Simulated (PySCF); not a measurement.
**C5H10FNSi: density, localisation and related maps**

```xyz
18

F    -3.2716   -0.1734    1.3565
C    -2.5786    0.1793    0.2239
C    -1.3980    1.1253    0.4550
C    -0.5091    0.1909   -0.3994
C     0.8114   -0.1635    0.1898
N     1.8790    0.0203   -0.4321
Si    3.5452   -0.2315   -0.0947
C    -1.6146   -0.8855   -0.3047
H    -3.3211    0.5317   -0.4966
H    -1.5094    2.1460    0.1004
H    -1.1014    1.1342    1.5022
H    -0.3674    0.5624   -1.4140
H     0.7614   -0.5869    1.2040
H     3.8770   -0.8300    1.2051
H     3.9708   -1.1121   -1.1786
H     4.1083    1.1126   -0.1882
H    -1.3993   -1.6323    0.4576
H    -1.8914   -1.3810   -1.2312
```

Geometry: GFN2-xTB.

Level of theory: CAM-B3LYP/def2-SVPD, SCF density, gas phase (PySCF).

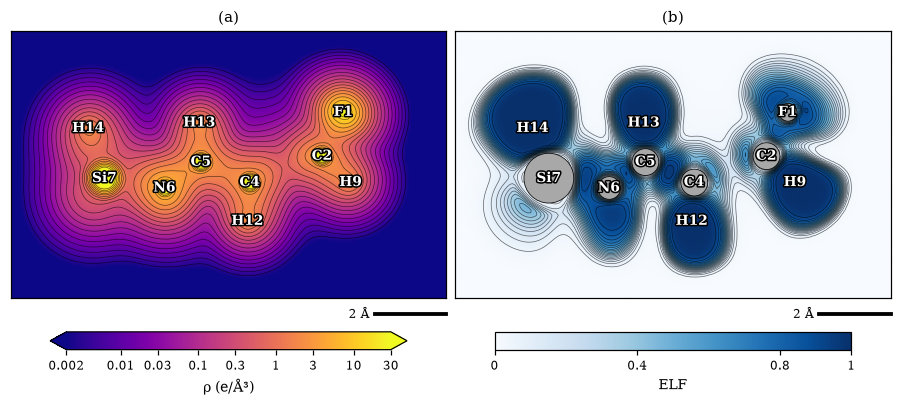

Figure 1. (a) electron density; (b) electron localisation function on the plane of atoms C4, C5 and H13. Grey discs cover the atomic cores in the ELF map.

### What do the fields say about this system?

- The section cuts through F, C, N, Si and H sites.
- C–N (1.25 Å): ρ is about 2.9 e/Å³ halfway; the ELF peaks at about 0.90 between the atoms (a multiple bond).
- C–F (1.37 Å): ρ is about 2.1 e/Å³ halfway, with its minimum of 1.6 e/Å³ about 0.5 Å from C; the ELF peaks at about 0.85 between the atoms; a shared but strongly polarised pair.
- C–C (1.49 Å): ρ at the midpoint is about 1.8 e/Å³; the ELF peaks at about 0.95 between the atoms, as expected for a covalent bond.
- Si–N (1.72 Å): ρ at the midpoint is about 1.1 e/Å³; the ELF peaks at about 0.95 between the atoms: a shared but strongly polarised pair.
- C–H (1.09 Å): ρ at the midpoint is about 2 e/Å³; the ELF climbs to about 1 towards the hydrogen, as it does in any bond to H (a covalent bond by its length).
- The ELF also peaks beside N6 and F1, away from the bonds: lone-pair regions.

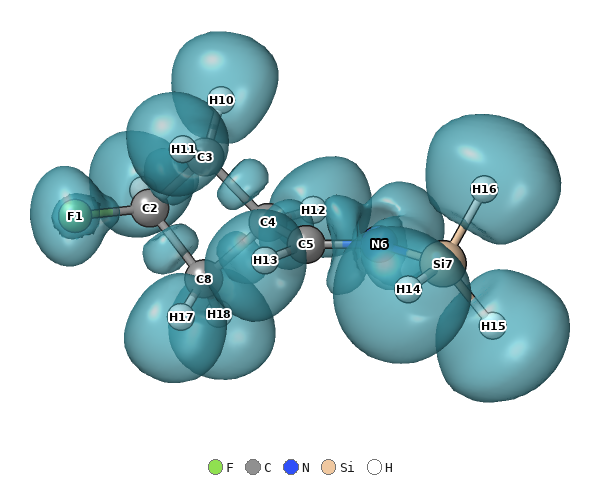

Figure 2. Isosurface of the electron localisation function at 0.75 (cyan), seen at an oblique angle. Core shells and regions of very low density are left out.

### Identify the bonds, lone pairs and shells in this picture.

The surface consists of five regions between bonded C–C atoms (shared pairs), ten regions around hydrogen nuclei, one region on F in which the atom's valence shell and bonds are merged and one region on N in which the atom's valence shell and bonds are merged.

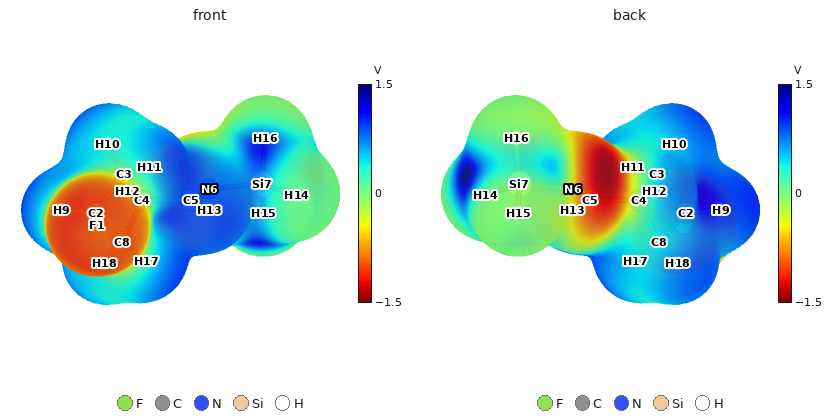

Figure 3. The molecular electrostatic potential painted on the density surface at 0.002 e/bohr³, seen from the front and from behind; red is negative and blue positive.

### Describe the electrostatic potential map.

The most negative region (about −1.3 V) lies over N6, the most positive (about +1.3 V) over Si7. N6 is a likely acceptor of a hydrogen bond.

### What dipole moment does the calculation give?

Its dipole moment is 0.47 D.

Run time: the TDDFT CAM-B3LYP/def2-SVPD run behind this (18 atoms in its input) needed 88 s of wall time on one thread of Arm Neoverse V1, with a peak memory of 1.2 GiB. The host was shared with other jobs.
